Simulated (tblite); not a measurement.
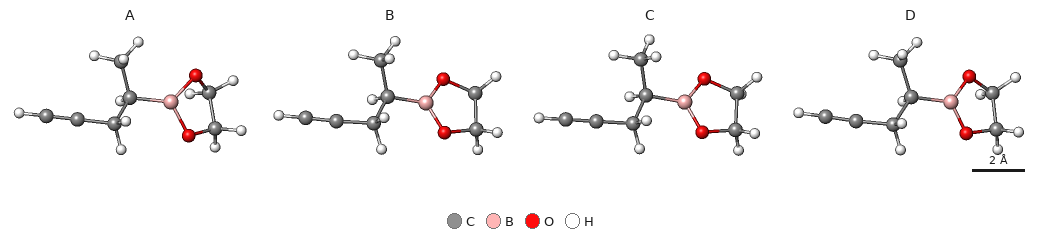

4 geometries from one relaxation of C7H11BO2, in shuffled order. The picture is a ball-and-stick view, seen at a tilt.

Method: GFN2-xTB geometry optimisation, gas phase (tblite). 

**Order the frames from highest to lowest energy.**

A, D, B, C. They are steps 0, 14, 38, 119, at +142.9 kJ/mol, +35.0 kJ/mol, +5.80 kJ/mol relative to the last. Over 119 geometry steps the energy falls by 142.9 kJ/mol. An H atom moves most after the best rigid fit: 1.25 Å. Largest moves by element: H 1.25 Å, O 0.97 Å, B 0.66 Å, C 0.31 Å. Near-neighbour distances that change, for instance: B–O 1.479 → 1.365 Å, C–C 1.511 → 1.547 Å, C–H 1.127 → 1.093 Å, C–O 1.390 → 1.413 Å. Bond angles that change, for instance: B–O–C 98.6° → 109.2°, B–O–C 102.2° → 109.2°, C–C–H 113.5° → 107.4°.

Run time: the GFN2-xTB geometry optimisation behind this (21 atoms in its input) needed 0.77 s of wall time on one thread of Arm Neoverse V2, with a peak memory of 0.18 GiB. The host was shared with other jobs, which can slow a run.
